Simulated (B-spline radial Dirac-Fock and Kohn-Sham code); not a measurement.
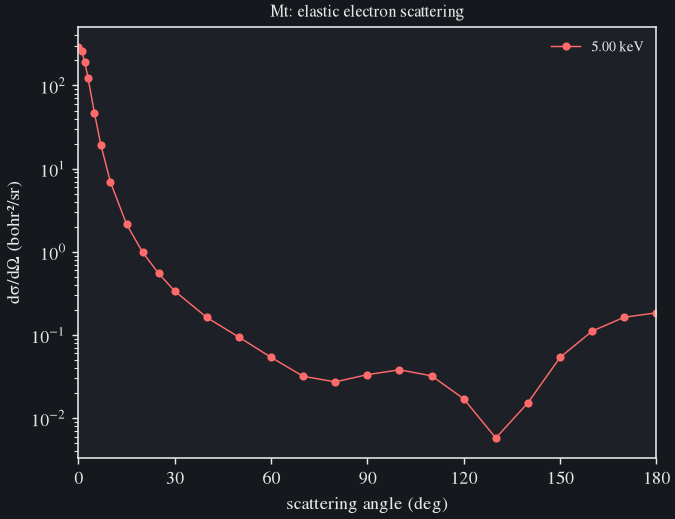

Differential cross section for elastic electron scattering against angle at 5.00 keV, computed at the marked angles. The figure is for neutral meitnerium. The calculation used Dirac partial waves in the static Dirac–Fock field with Furness–McCarthy exchange, no polarisation or absorption (a B-spline radial atomic code).

What can be read from it?

At 5.00 keV the cross section is 290 bohr²/sr at 0°, 0.033 at 90° and 0.18 at 180°, with minima near 80° and 130°; the integral is 5.64 bohr².
